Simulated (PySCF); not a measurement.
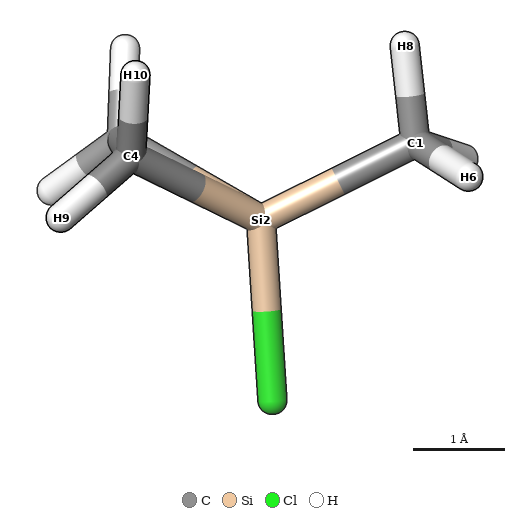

The structure as given in the input (stick view, seen on its broad side; atoms are numbered from 1 in the order of the input). Bond lengths as drawn: Cl–Si 2.02 Å, C–C 1.56 Å, C–H 1.06 to 1.12 Å and C–Si 1.86 to 1.91 Å.

**Geometry relaxation of C₃H₇ClSi**

The run: geometry relaxation of C₃H₇ClSi. Method and program: PBE0-D3(BJ)/def2-SVP geometry optimisation, gas phase (PySCF 2.14.0).

It belongs to a series of runs on one base structure; here: constitutional isomer.

What the program printed
```
step   0  E = -867.51540528  max force = 0.039817
step   1  E = -867.51948605  max force = 0.010672
step   2  E = -867.52128689  max force = 0.003904
step   3  E = -867.52167750  max force = 0.003287
step   4  E = -867.52188839  max force = 0.001898
step   5  E = -867.52198703  max force = 0.001854
step   6  E = -867.52203965  max force = 0.001180
step   7  E = -867.52206808  max force = 0.000655
step   8  E = -867.52208485  max force = 0.000548
step   9  E = -867.52209566  max force = 0.000513
step  10  E = -867.52210432  max force = 0.000422
optimisation converged
```

Trajectory as extended XYZ (Å, eV, eV/Å), 11 frames, from step=0 to step=10
```
12
Properties=species:S:1:pos:R:3:forces:R:3 step=0 energy=-23606.29657
C     1.9342   -0.1018   -0.0142   -1.4919   1.3640  -0.0191
Si    0.1396    0.0318    0.6362    0.1945  -0.4203  -2.0475
Cl    0.0488    0.1715    2.6463   -0.0651   0.0822   0.9524
C    -1.2085    0.8043   -0.3805   -0.9621  -0.2918   1.6748
C    -1.3062   -0.7520   -0.2835    0.7421   1.0809   1.2198
H     2.4845    0.8073    0.2565    0.1025   0.0816   0.1565
H     2.4351   -0.9475    0.3843    0.6704  -1.1762   0.5557
H     1.9331   -0.1486   -1.1048   -0.1274  -0.1413  -0.2941
H    -2.0539    1.3380    0.1222    0.6378  -0.2547  -0.2142
H    -1.0592    1.1897   -1.3575    0.4103   0.5525  -1.2177
H    -1.1646   -1.2807   -1.1926    0.3242  -0.7116  -1.1149
H    -2.1432   -1.1400    0.2784   -0.4354  -0.1655   0.3484
12
Properties=species:S:1:pos:R:3:forces:R:3 step=1 energy=-23606.40762
C     1.7262   -0.7814   -0.3529    0.0677  -0.1110   0.2511
Si    0.2290   -0.1031    0.5262   -0.5086   0.2648   0.3724
Cl    0.3932    0.0211    2.6023    0.2196  -0.1227  -0.2249
C    -0.8978    1.2187   -0.1291    0.3671  -0.1906  -0.5488
C    -1.5241   -0.2066   -0.0588    0.2861  -0.2719  -0.2104
H     2.5378   -0.0576   -0.2275    0.2057   0.1538  -0.0211
H     2.0952   -1.7461    0.0436   -0.2714   0.1460  -0.0477
H     1.5273   -0.8802   -1.4288   -0.0885  -0.0308  -0.0320
H    -1.2589    1.9623    0.5843   -0.1245  -0.0025   0.1269
H    -0.7693    1.6477   -1.1381   -0.0481  -0.0828   0.2135
H    -1.6206   -0.7247   -1.0288   -0.1995   0.2358   0.1207
H    -2.3828   -0.3774    0.6018    0.0944   0.0117   0.0001
12
Properties=species:S:1:pos:R:3:forces:R:3 step=2 energy=-23606.45662
C     1.7300   -0.7662   -0.3302    0.1490   0.0829  -0.0301
Si    0.2248   -0.0952    0.5174   -0.2008   0.1197   0.1913
Cl    0.4684   -0.0077    2.5808    0.0315  -0.0482  -0.1272
C    -0.8964    1.2089   -0.1508    0.1522   0.0455  -0.0105
C    -1.5186   -0.2165   -0.0757    0.0578  -0.1596  -0.1463
H     2.5589   -0.0499   -0.2075   -0.0162  -0.0463  -0.0177
H     2.0554   -1.7319    0.0841   -0.0903  -0.0101  -0.0077
H     1.5295   -0.8794   -1.4059   -0.0039  -0.0323  -0.0088
H    -1.2565    1.9381    0.5839   -0.1140   0.0021  -0.0362
H    -0.7847    1.6432   -1.1528    0.0173  -0.0108   0.0624
H    -1.6961   -0.6850   -1.0534    0.0122  -0.0069   0.0431
H    -2.3596   -0.3856    0.6042    0.0052   0.0640   0.0877
12
Properties=species:S:1:pos:R:3:forces:R:3 step=3 energy=-23606.46725
C     1.7310   -0.7601   -0.3272    0.0175   0.0943  -0.1039
Si    0.2243   -0.0848    0.5193    0.0101   0.1103   0.1690
Cl    0.4922   -0.0251    2.5751    0.0014  -0.0240  -0.0208
C    -0.8958    1.2144   -0.1511    0.0093   0.0532   0.0957
C    -1.5102   -0.2176   -0.0764   -0.0384  -0.1137  -0.1280
H     2.5742   -0.0611   -0.2064   -0.0312  -0.0507   0.0049
H     2.0239   -1.7326    0.0911   -0.0145  -0.0475   0.0124
H     1.5280   -0.8783   -1.4026    0.0149  -0.0160   0.0031
H    -1.2965    1.9422    0.5653   -0.0205  -0.0207  -0.0309
H    -0.7771    1.6452   -1.1507    0.0328   0.0048  -0.0423
H    -1.6889   -0.6887   -1.0504   -0.0095  -0.0418  -0.0099
H    -2.3498   -0.3806    0.6083    0.0282   0.0519   0.0508
12
Properties=species:S:1:pos:R:3:forces:R:3 step=4 energy=-23606.47299
C     1.7285   -0.7532   -0.3281   -0.0802   0.0204  -0.0749
Si    0.2270   -0.0712    0.5279    0.0948   0.0543   0.0789
Cl    0.4999   -0.0354    2.5801   -0.0007  -0.0101   0.0288
C    -0.8933    1.2194   -0.1507   -0.0821   0.0083   0.0502
C    -1.5007   -0.2210   -0.0780   -0.0458  -0.0320  -0.0976
H     2.5858   -0.0747   -0.2069    0.0083  -0.0171   0.0204
H     1.9933   -1.7344    0.0902    0.0278  -0.0277   0.0062
H     1.5230   -0.8725   -1.4031    0.0053   0.0095   0.0104
H    -1.3259    1.9452    0.5482    0.0118  -0.0045  -0.0051
H    -0.7629    1.6455   -1.1512    0.0395  -0.0056  -0.0390
H    -1.6823   -0.7005   -1.0474   -0.0042  -0.0262  -0.0064
H    -2.3370   -0.3745    0.6132    0.0255   0.0307   0.0281
12
Properties=species:S:1:pos:R:3:forces:R:3 step=5 energy=-23606.47567
C     1.7233   -0.7490   -0.3295   -0.0667  -0.0272  -0.0173
Si    0.2301   -0.0616    0.5376    0.0634   0.0133   0.0249
Cl    0.4996   -0.0414    2.5895    0.0041  -0.0019   0.0287
C    -0.8912    1.2218   -0.1515   -0.0953  -0.0228  -0.0024
C    -1.4941   -0.2230   -0.0790   -0.0105   0.0238  -0.0484
H     2.5918   -0.0864   -0.2046    0.0173  -0.0009   0.0150
H     1.9742   -1.7380    0.0817    0.0268  -0.0015  -0.0065
H     1.5134   -0.8606   -1.4041   -0.0021   0.0223   0.0025
H    -1.3420    1.9490    0.5337    0.0200   0.0047   0.0019
H    -0.7459    1.6410   -1.1539    0.0331  -0.0111  -0.0111
H    -1.6764   -0.7123   -1.0436   -0.0046  -0.0053   0.0025
H    -2.3275   -0.3665    0.6179    0.0145   0.0065   0.0101
12
Properties=species:S:1:pos:R:3:forces:R:3 step=6 energy=-23606.47710
C     1.7176   -0.7473   -0.3298   -0.0186  -0.0379   0.0220
Si    0.2317   -0.0570    0.5465    0.0126  -0.0129  -0.0024
Cl    0.4967   -0.0450    2.5993    0.0061   0.0035   0.0089
C    -0.8892    1.2215   -0.1541   -0.0607  -0.0317  -0.0225
C    -1.4909   -0.2235   -0.0788    0.0189   0.0446  -0.0059
H     2.5939   -0.0960   -0.1987    0.0097   0.0068   0.0049
H     1.9634   -1.7434    0.0685    0.0076   0.0092  -0.0135
H     1.5037   -0.8438   -1.4048   -0.0036   0.0220  -0.0038
H    -1.3473    1.9537    0.5204    0.0134   0.0116   0.0009
H    -0.7278    1.6325   -1.1580    0.0187  -0.0099   0.0066
H    -1.6745   -0.7208   -1.0390   -0.0063   0.0043   0.0058
H    -2.3219   -0.3581    0.6226    0.0022  -0.0094  -0.0010
12
Properties=species:S:1:pos:R:3:forces:R:3 step=7 energy=-23606.47788
C     1.7132   -0.7476   -0.3289    0.0189  -0.0233   0.0304
Si    0.2314   -0.0571    0.5528   -0.0201  -0.0202  -0.0099
Cl    0.4940   -0.0472    2.6065    0.0045   0.0061  -0.0075
C    -0.8870    1.2197   -0.1574   -0.0159  -0.0185  -0.0123
C    -1.4908   -0.2224   -0.0773    0.0255   0.0337   0.0143
H     2.5938   -0.1031   -0.1897   -0.0005   0.0066  -0.0005
H     1.9572   -1.7501    0.0541   -0.0091   0.0062  -0.0130
H     1.4974   -0.8256   -1.4050   -0.0010   0.0134  -0.0060
H    -1.3450    1.9594    0.5088    0.0045   0.0104  -0.0036
H    -0.7117    1.6224   -1.1625    0.0041  -0.0064   0.0086
H    -1.6769   -0.7251   -1.0341   -0.0067   0.0047   0.0045
H    -2.3203   -0.3507    0.6269   -0.0042  -0.0126  -0.0049
12
Properties=species:S:1:pos:R:3:forces:R:3 step=8 energy=-23606.47833
C     1.7107   -0.7492   -0.3273    0.0282  -0.0016   0.0182
Si    0.2298   -0.0598    0.5566   -0.0242  -0.0154  -0.0107
Cl    0.4926   -0.0485    2.6103    0.0008   0.0064  -0.0122
C    -0.8842    1.2179   -0.1607    0.0165   0.0017   0.0049
C    -1.4925   -0.2201   -0.0752    0.0144   0.0085   0.0157
H     2.5932   -0.1091   -0.1783   -0.0062   0.0012   0.0003
H     1.9519   -1.7577    0.0408   -0.0147  -0.0010  -0.0081
H     1.4959   -0.8088   -1.4049    0.0025   0.0037  -0.0036
H    -1.3392    1.9656    0.4986   -0.0024   0.0054  -0.0047
H    -0.6992    1.6126   -1.1670   -0.0052  -0.0033   0.0023
H    -1.6825   -0.7259   -1.0295   -0.0046   0.0017   0.0011
H    -2.3213   -0.3440    0.6306   -0.0050  -0.0072  -0.0031
12
Properties=species:S:1:pos:R:3:forces:R:3 step=9 energy=-23606.47863
C     1.7096   -0.7518   -0.3254    0.0164   0.0112   0.0018
Si    0.2280   -0.0632    0.5580   -0.0117  -0.0048  -0.0107
Cl    0.4920   -0.0489    2.6113   -0.0024   0.0053  -0.0069
C    -0.8809    1.2171   -0.1633    0.0264   0.0150   0.0140
C    -1.4946   -0.2174   -0.0733   -0.0021  -0.0123   0.0087
H     2.5933   -0.1158   -0.1658   -0.0049  -0.0043   0.0041
H     1.9451   -1.7656    0.0304   -0.0107  -0.0062  -0.0025
H     1.4987   -0.7959   -1.4047    0.0043  -0.0021  -0.0006
H    -1.3330    1.9716    0.4902   -0.0044  -0.0005  -0.0029
H    -0.6906    1.6052   -1.1711   -0.0079  -0.0012  -0.0035
H    -1.6891   -0.7247   -1.0259   -0.0010  -0.0002  -0.0015
H    -2.3230   -0.3378    0.6337   -0.0019   0.0002   0.0001
12
Properties=species:S:1:pos:R:3:forces:R:3 step=10 energy=-23606.47886
C     1.7090   -0.7552   -0.3234   -0.0016   0.0124  -0.0092
Si    0.2263   -0.0659    0.5581    0.0047   0.0059  -0.0121
Cl    0.4913   -0.0483    2.6108   -0.0040   0.0034   0.0018
C    -0.8771    1.2176   -0.1657    0.0200   0.0164   0.0119
C    -1.4967   -0.2141   -0.0721   -0.0145  -0.0217   0.0019
H     2.5945   -0.1251   -0.1521   -0.0005  -0.0075   0.0071
H     1.9358   -1.7744    0.0221   -0.0033  -0.0074   0.0019
H     1.5043   -0.7861   -1.4045    0.0041  -0.0035   0.0018
H    -1.3271    1.9775    0.4831   -0.0031  -0.0042   0.0004
H    -0.6846    1.5999   -1.1753   -0.0062   0.0007  -0.0052
H    -1.6958   -0.7223   -1.0232    0.0026   0.0000  -0.0026
H    -2.3245   -0.3308    0.6364    0.0018   0.0054   0.0024
```

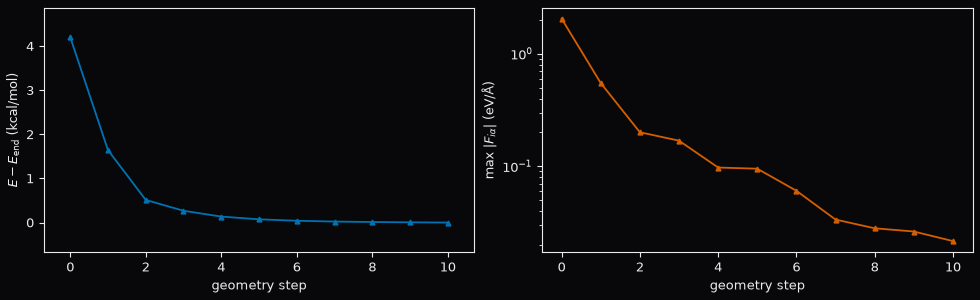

Progress of the relaxation, step by step (steps are counted from 0).

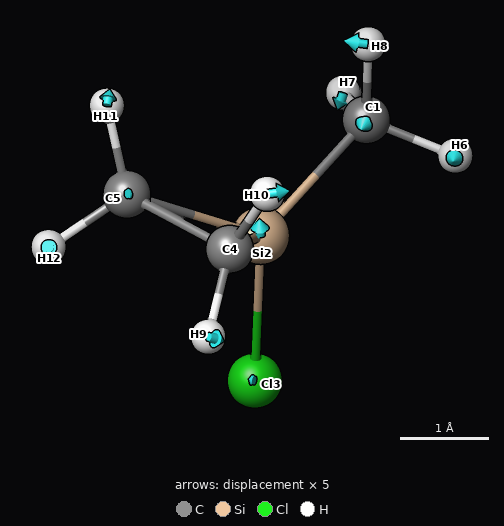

The starting structure with the displacements as teal arrows, magnified 5 times (ball-and-stick view, seen at a tilt). The two geometries are laid on each other by the best rigid fit. After 10 geometry steps the energy has fallen by 4.20 kcal/mol. Largest force component: 2 eV/Å at the start, 0.022 eV/Å at the end. The atom that moves furthest after the best rigid fit is H8 (0.061 Å). Largest moves by element: H 0.061 Å, Si 0.050 Å, C 0.047 Å, Cl 0.020 Å. Among the contacts that change: C1–Si2 1.914 → 1.858 Å, Si2–Cl3 2.017 → 2.070 Å, Si2–C5 1.884 → 1.841 Å, C1–H7 1.061 → 1.100 Å. Among the angles that change: Si2–C4–H10 123.6° → 120.0°, C5–C4–H9 113.6° → 115.9°, H6–C1–H8 106.4° → 108.6°. (Atoms are counted from 1 in the order of the input.)

The run was set up as follows.

Input
```
{"job": {"xc": "PBE0", "basis": "def2-SVP", "d3": "d3bj", "grid": 1, "shake": 0.01, "kind": "geom"}, "charge": 0, "multiplicity": 1}
C      1.934220    -0.101840    -0.014220
Si     0.139550     0.031750     0.636250
Cl     0.048850     0.171460     2.646350
C     -1.208530     0.804260    -0.380520
C     -1.306160    -0.751960    -0.283490
H      2.484470     0.807260     0.256530
H      2.435100    -0.947480     0.384330
H      1.933080    -0.148630    -1.104840
H     -2.053880     1.337970     0.122240
H     -1.059180     1.189650    -1.357450
H     -1.164610    -1.280680    -1.192590
H     -2.143210    -1.140030     0.278370
```

The first line tells a small driver script what to run in PySCF; the rest is the geometry in Å.

Launched with:
```bash
OMP_NUM_THREADS=1 python <driver script> task.json out
```

Results in brief

| quantity | value |
| --- | --- |
| outcome | converged |
| total energy | −867.522104 hartree |
| dipole moment | 1.83 D |
| point group | C1 |
| hardware | 1 CPU thread, shared host |
| wall time | 48 s |
| peak memory | 0.5 GiB |

Hardware: one thread of Arm Neoverse V1. The machine was shared with other jobs.
